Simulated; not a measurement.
# Structure of YI₃

YI₃ (space group P4/mbm, No. 127); a = 7.949 Å and c = 5.883 Å. The picture shows the structure after relaxing cell and atoms with LDA.

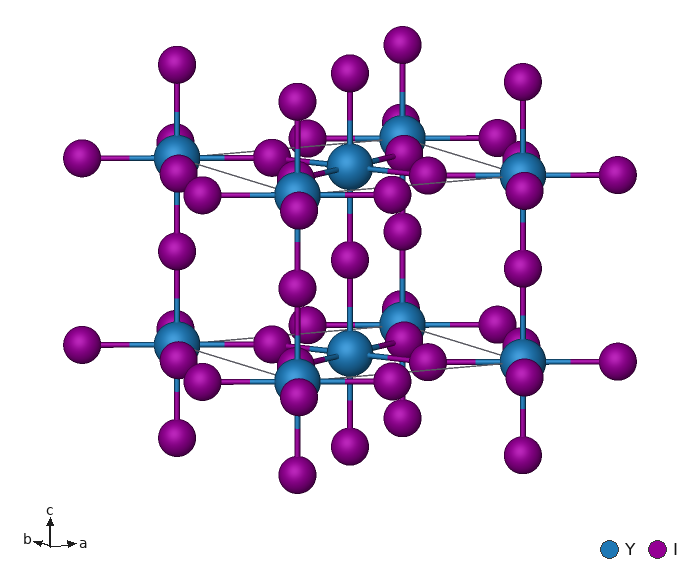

Atoms beyond the cell are drawn where they complete the neighbours of those inside.

Around each Y lie six I, at the corners of an octahedron, 2.94–2.95 Å away. The YI₆ octahedra share corners with one another. Each I is bound to two Y. Taken together, the bonds run through the whole crystal in three dimensions.

The conventional cell holds 2 formula units in 371.7 Å³, which makes a density of 4.20 g/cm³. The structure was constructed for the calculation and doesn't come from an experiment.

Measured cost: 82 s on 4 threads of Arm Neoverse V2, shared host (cell relaxation, LDA, YI3, 8 atoms, k-mesh 6×4×4, cutoff 420 eV).
